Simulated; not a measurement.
# AlH$_{6}$NO···NH$_{3}$: what the fields show

Input

```
crystal:
  periodic: [false, false, false]
  atoms:
    - {symbol: Al, position_ang: [-1.399000, -0.209679, -0.829935]}
    - {symbol: N, position_ang: [0.273779, -1.270210, -0.468198]}
    - {symbol: H, position_ang: [-1.042160, 0.444927, -2.248593]}
    - {symbol: H, position_ang: [-2.596105, -1.275226, -0.753259]}
    - {symbol: H, position_ang: [0.636601, 1.216421, 0.979620]}
    - {symbol: O, position_ang: [-1.289651, 0.871796, 0.545389]}
    - {symbol: H, position_ang: [0.953764, -0.611934, -0.027671]}
    - {symbol: N, position_ang: [1.605836, 0.916095, 0.848328]}
    - {symbol: H, position_ang: [0.686056, -1.651085, -1.312744]}
    - {symbol: H, position_ang: [0.115793, -2.038413, 0.174825]}
    - {symbol: H, position_ang: [-2.079225, 1.101218, 1.031015]}
    - {symbol: H, position_ang: [2.080178, 1.627653, 0.306305]}
    - {symbol: H, position_ang: [2.053935, 0.878337, 1.755016]}
basis:
  gaussian: {orbitals: def2-TZVPP}
hamiltonian: {xc: pbe0, dispersion: d4}
output: {orbitals: {seedname: orbitals}}
```

Launched as:

```sh
dft run in.yaml --threads 4 --pin off --events-out ev --progress --plain --max-ram 9574MiB
```

The product side of a reaction path; geometry: PBE0-D4/def2-TZVP.

Method: RKS PBE0-D4/def2-TZVPP.

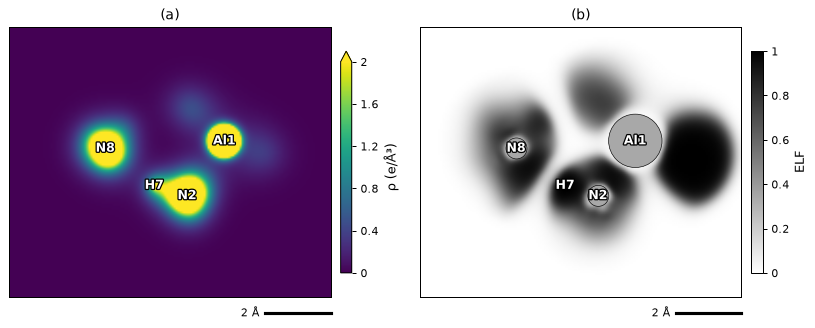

Figure 1. (a) electron density; (b) ELF on the plane of atoms Al1, N2 and H7. Grey discs cover the atomic cores in the ELF map.

> Describe what can be read from this map.

Atoms in the plane: Al, N and H.
N8···H7 (1.88 Å): the density falls to about 0.25 e/Å³ on the way; the ELF dips to about 0.20 between them; by its geometry a hydrogen bond between the two molecules, with no shared pair.
Al–N (2.01 Å): ρ at the midpoint is about 0.54 e/Å³; the ELF peaks at about 0.95 in the valence shell of N, 0.7 Å from its nucleus, and is about 0.75 at the midpoint.

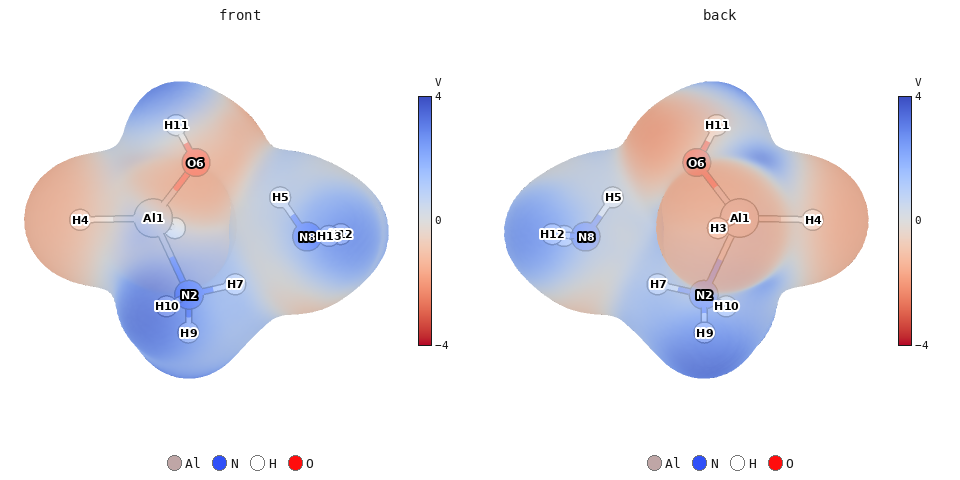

Figure 2. The molecular electrostatic potential painted on the density surface at 0.004 e/bohr³, seen from the front and from behind; the colour scale runs from red (negative) to blue (positive).

> Which sites attract a positive test charge, and which a negative one?

A positive charge is drawn to the negative regions and a negative charge to the positive ones. The most negative region (about −1.8 V, or −42 kcal/mol for a unit charge) lies over O6, the most positive (about +3.1 V, or +71 kcal/mol for a unit charge) over H9 and H10. O6 is a likely acceptor of a hydrogen bond.

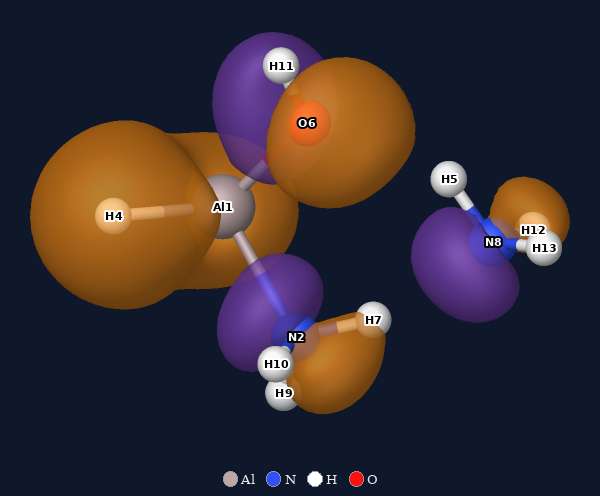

Figure 3. The HOMO−1 at ±0.08 Å⁻³ᐟ² (orange and purple are the two phases), seen across its widest extent.

> Where does this orbital lie, and at what energy?

It lies mainly on O6 (about 30 %), Al1 (about 20 %), H4 (about 20 %), H3 (about 10 %), N2 (about 10 %) and N8 (about 5 %). Its energy is −7.94 eV.

The PBE0-D4/def2-TZVPP run behind this (13 atoms in its input) needed 2.5 s (wall time) on 4 threads of Intel Xeon Platinum 8488C. The host was shared with other jobs. The program was a development build.
